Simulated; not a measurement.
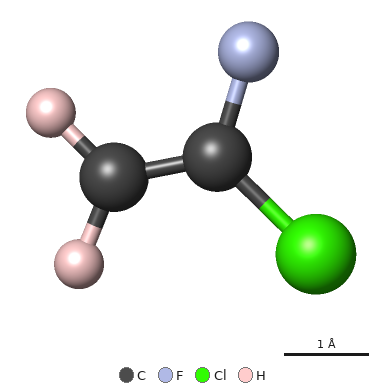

Starting structure of C₂H₂ClF (coarse preliminary run). A ball-and-stick model, seen face on.

The start comes from a force field.

Theory: RKS PBE-D4/def2-SVP.

The input:
```yaml
crystal:
  periodic: [false, false, false]
  atoms:
    - {symbol: C, position_ang: [-0.268100, 0.611100, 0.134100]}
    - {symbol: C, position_ang: [0.307000, -0.500900, -0.109100]}
    - {symbol: F, position_ang: [1.616400, -0.491600, -0.292700]}
    - {symbol: Cl, position_ang: [-0.474300, -1.973600, -0.195600]}
    - {symbol: H, position_ang: [0.250900, 1.572000, 0.152600]}
    - {symbol: H, position_ang: [-1.389800, 0.719100, 0.264400]}
basis:
  gaussian: {orbitals: def2-SVP}
hamiltonian: {xc: pbe, dispersion: d4}
relax: {f_tol: 0.03, max_steps: 200}
```

> Where does the relaxation end?

After 4 geometry steps the energy has fallen by 0.310 eV. The largest force component goes from 4.4 to 0.023 eV/Å. The atom that moves furthest after the best rigid fit is C1 (0.086 Å). By element the largest moves are C 0.086 Å, F 0.068 Å, Cl 0.057 Å, H 0.043 Å. Among the contacts that change: C1–C2 1.275 → 1.339 Å, C2–Cl4 1.669 → 1.733 Å, C1–H6 1.134 → 1.096 Å, C2–F3 1.322 → 1.333 Å. Bond angles that change, for instance: H5–C1–H6 112.6° → 120.3°, F3–C2–Cl4 117.5° → 112.0°, C1–C2–F3 117.8° → 123.0°. The run took of the order of 11 core-seconds on a shared host.

The structure at the end:

```xyz
6

C    -0.3174    0.6812    0.1247
C     0.3149   -0.4759   -0.1093
F     1.6322   -0.5578   -0.2988
Cl   -0.4534   -2.0264   -0.2030
H     0.2683    1.6095    0.1642
H    -1.4025    0.7055    0.2758
```

After the run, drawn alike:

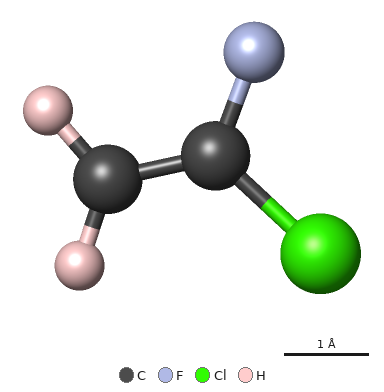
